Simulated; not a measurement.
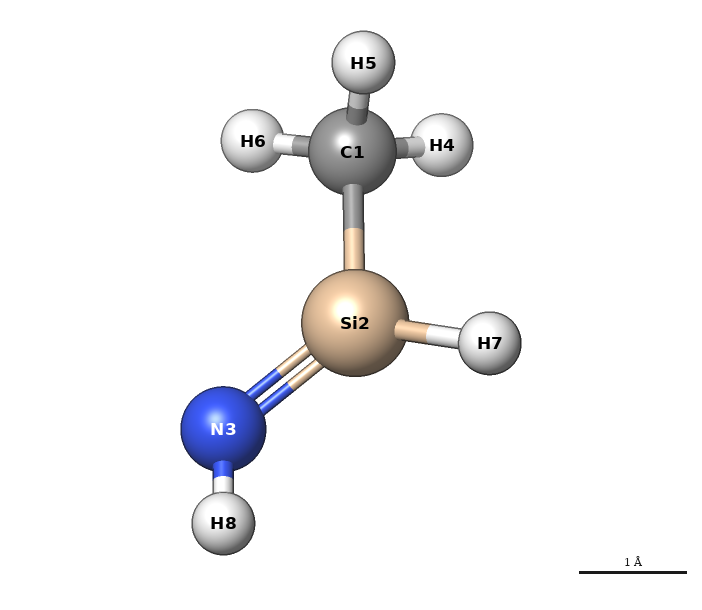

Orthographic view with a scale bar. Computed geometry: PBE0-D4/def2-TZVP optimisation. No frequency run is at hand to confirm it as a minimum.

Reconstruct the coordinates (Å) as seen: x to the right, y up, z towards the viewer, origin at the mean of the atomic positions.

```xyz
8
CH5NSi
C    0.14   1.06  -0.52
Si   0.16  -0.55   0.39
N   -1.07  -1.54   0.29
H    0.97   1.12  -1.22
H    0.24   1.90   0.18
H   -0.80   1.17  -1.06
H    1.43  -0.74   1.16
H   -1.07  -2.43   0.78
```

Run time: the PBE0-D4/def2-TZVP relaxation behind this (8 atoms in its input) needed 38 s on 2 threads of Arm Neoverse V2. The host was shared, and the program was a development build.
